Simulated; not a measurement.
SiPNH₈O: several calculations on one system

Part 1: Relaxation

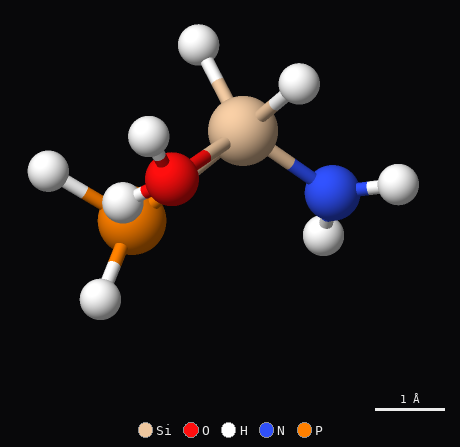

This is the input geometry for a relaxation of SiPNH8O (started from a transition state, displaced along its imaginary mode). The picture is a ball-and-stick view, seen from a free direction.

All numbers below come from an electronic-structure code, RKS PBE0-D4/def2-TZVP.

Input file:
```yaml
crystal:
  periodic: [false, false, false]
  atoms:
    - {symbol: Si, position_ang: [-0.718150, 0.156207, 0.270089]}
    - {symbol: O, position_ang: [0.280953, -1.497498, 0.517433]}
    - {symbol: H, position_ang: [-1.784381, -0.030600, -0.774366]}
    - {symbol: H, position_ang: [-1.536745, -0.370962, 1.464182]}
    - {symbol: N, position_ang: [-0.200571, 1.582562, 1.038571]}
    - {symbol: H, position_ang: [0.770513, -1.463938, -0.273378]}
    - {symbol: P, position_ang: [0.890145, 0.522671, -1.577648]}
    - {symbol: H, position_ang: [-0.207434, -2.328500, 0.554974]}
    - {symbol: H, position_ang: [0.395752, 2.237823, 0.563085]}
    - {symbol: H, position_ang: [-0.545610, 1.881812, 1.937770]}
    - {symbol: H, position_ang: [0.513187, -0.547417, -2.463241]}
    - {symbol: H, position_ang: [2.142339, -0.142261, -1.257370]}
basis:
  gaussian: {orbitals: def2-TZVP}
hamiltonian: {xc: pbe0, dispersion: d4}
relax: {f_tol: 0.005, max_steps: 200}
```

Command:
```bash
dft run in.yaml --threads 4 --pin off --events-out ev --progress --plain --max-ram 9574MiB
```

### Predict the outcome.

The largest move after the best rigid fit is that of H6, 2.10 Å. By element the largest moves are H 2.10 Å, O 1.79 Å, Si 0.64 Å, N 0.57 Å, P 0.25 Å. Some distances before and after: Si1–O2 1.948 → 3.443 Å, Si1–P7 2.477 → 2.244 Å, Si1–H4 1.541 → 1.489 Å, P7–H12 1.454 → 1.420 Å. Bonds break, among them: Si1–O2 (1.95 → 3.44 Å). Bond angles that change, for instance: H4–Si1–P7 166.8° → 115.6°, H3–Si1–P7 87.7° → 105.9°, N5–Si1–P7 90.9° → 107.6°. After 56 accepted moves (64 points after the start) the energy has fallen by 25.9 kcal/mol. The largest force component goes from 2.2 to 0.0029 eV/Å. The line search rejected the trial steps at points 12, 15, 23, 27, 33, 35, 41, 43 of the run, counted from 0. The run took 3 min on 4 threads of Arm Neoverse V1 (shared host).

Step by step:

```csv
step,"E − E(0), kcal/mol","largest force component, eV/Å",note
0,0.00,2.1995,
1,-2.81,0.4462,
2,-4.01,0.7474,
3,-4.71,0.7195,
4,-6.63,0.5958,
5,-9.13,0.4166,
6,-11.92,0.5362,
7,-15.49,0.5784,
8,-19.07,0.5177,
9,-21.93,0.3059,
10,-22.79,0.4528,
13,-23.96,0.1484,
16,-24.19,0.1846,
19,-24.37,0.3183,
21,-24.53,0.1335,
24,-24.73,0.1389,
27,-24.51,1.1046,rejected
30,-25.22,0.1139,
33,-24.68,1.4051,rejected
36,-25.43,0.0477,
38,-25.47,0.3097,
41,-25.52,0.6132,rejected
44,-25.63,0.0260,
47,-25.68,0.2814,
50,-25.74,0.1731,
53,-25.80,0.2102,
55,-25.84,0.0706,
58,-25.87,0.0836,
61,-25.88,0.0155,
64,-25.88,0.0029,
```

Final geometry:

```xyz
12

Si   -0.2008    0.5371    0.2807
O    -0.4008   -2.8118   -0.4924
H    -1.4993   -0.0561   -0.1823
H     0.2815   -0.3276    1.3930
N    -0.3042    2.1288    0.9135
H    -1.1713   -2.2394   -0.4385
P     1.1195    0.6141   -1.5320
H    -0.0449   -2.8254    0.3994
H    -0.5138    2.9044    0.3061
H    -0.6511    2.2878    1.8453
H     1.0608   -0.7932   -1.7107
H     2.3244    0.5810   -0.7820
```

After the run, drawn alike:

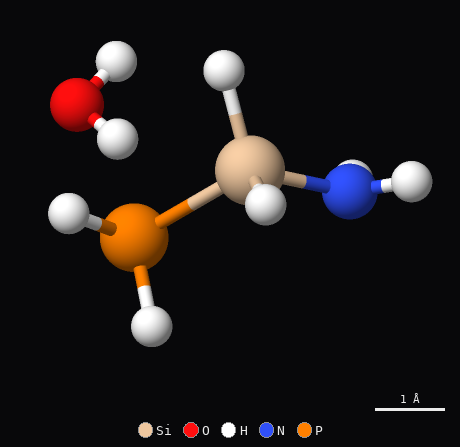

Part 2: Relaxation

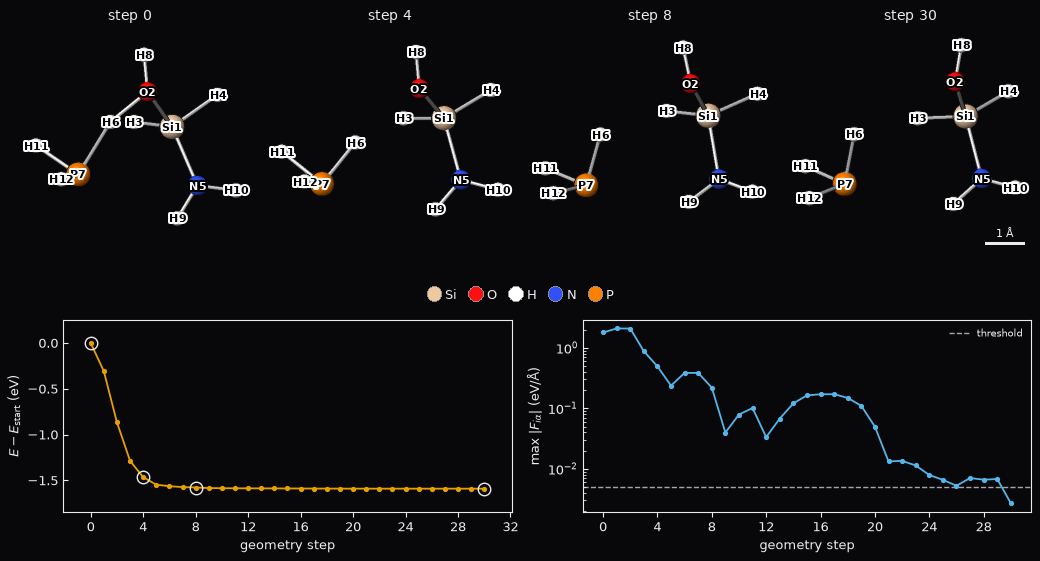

Frames of a relaxation of SiPNH₈O (started from a transition state, displaced along its imaginary mode), marked on the history of the run. The picture is a ball-and-stick view, seen at a tilt.

Level of theory: RKS PBE0-D4/def2-TZVP. (force threshold 0.005 eV/Å; at most 200 steps)

Describe the path.

Answer. After 30 geometry steps the energy has fallen by 1.590 eV. The largest force component goes from 1.8 to 0.0027 eV/Å. The largest move after the best rigid fit is that of H6, 1.09 Å. By element the largest moves are H 1.09 Å, O 0.77 Å, P 0.54 Å, Si 0.47 Å, N 0.27 Å. Near-neighbour distances that change, for instance: O2–H6 1.242 → 3.000 Å, Si1–H6 2.068 → 3.496 Å, Si1–P7 2.867 → 3.842 Å, H6–P7 1.640 → 1.417 Å. Bonds break, among them: O2–H6 (1.24 → 3.00 Å). Bond angles that change, for instance: H3–Si1–N5 118.8° → 106.4°, O2–Si1–H4 99.3° → 107.8°, Si1–N5–H9 126.3° → 119.0°. Cost: 90 s on 4 threads of Arm Neoverse V1 (shared host). From step 0 to 4: H6 moves most (0.66 Å), energy −1.464 eV. From step 4 to 8: H6 moves most (0.59 Å), energy −0.113 eV. From step 8 to 30: H8 moves most (0.47 Å), energy −0.013 eV.

Part 3: Reaction

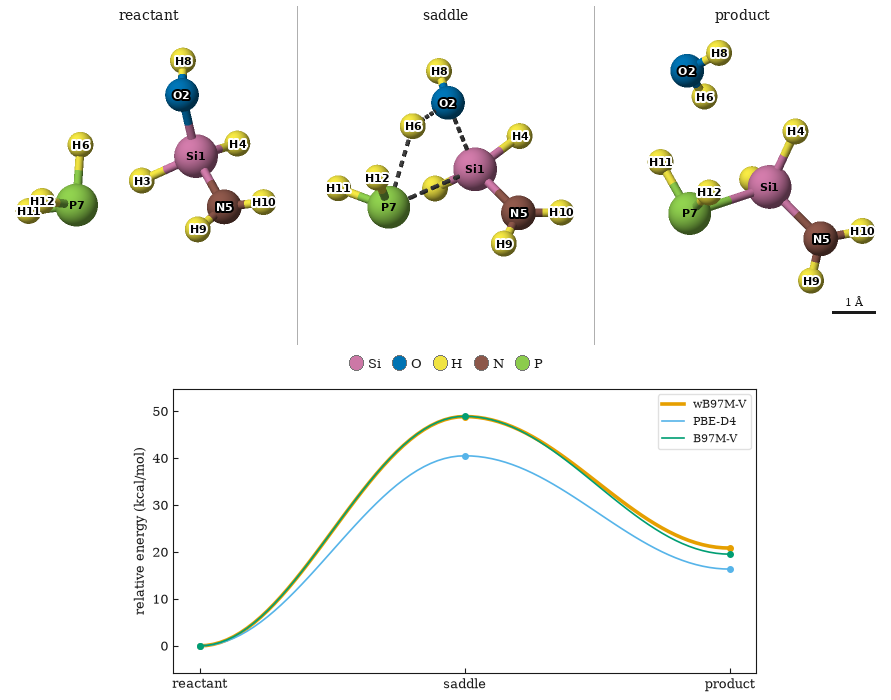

A reaction step of SiPNH8O, with its energy diagram. The picture is a ball-and-stick view, seen at a tilt. Dashed sticks mark bonds that form or break.

Stationary points at PBE0-D4/def2-TZVP, single-point energies with wB97M-V, PBE-D4, B97M-V (def2-TZVPP where no basis is named). The energies are electronic, without zero-point or thermal terms, and both ends are the minima reached downhill from the saddle, with any fragments still in contact.

What happens, and what does it cost?

Answer. Counted by bonded pieces, the reactant holds PH₃ + SiH₅NO and the product holds H₂O + SiPH₆N. From the reactant over the saddle to the product, bonds form: Si1–P7 (3.84 → 2.67 → 2.24 Å), O2–H6 (3.00 → 1.07 → 0.96 Å). Bonds break: Si1–O2 (1.65 → 1.84 → 3.44 Å), H6–P7 (1.42 → 2.00 → 3.82 Å). The saddle has one imaginary mode, 493i cm⁻¹. With wB97M-V the barrier is 48.9 kcal/mol from the reactant and 28.0 kcal/mol from the product, and the product lies 20.8 kcal/mol above the reactant.

| level | barrier from the reactant (kcal/mol) | barrier from the product (kcal/mol) | the product less the reactant (kcal/mol) |
| --- | --- | --- | --- |
| wB97M-V | 48.9 | 28.0 | 20.8 |
| PBE-D4 | 40.5 | 24.1 | 16.4 |
| B97M-V | 48.9 | 29.4 | 19.5 |

Limits of the set-up: the start holds two separate molecules, 3.0 Å apart at their closest, whose relative position is a soft coordinate.
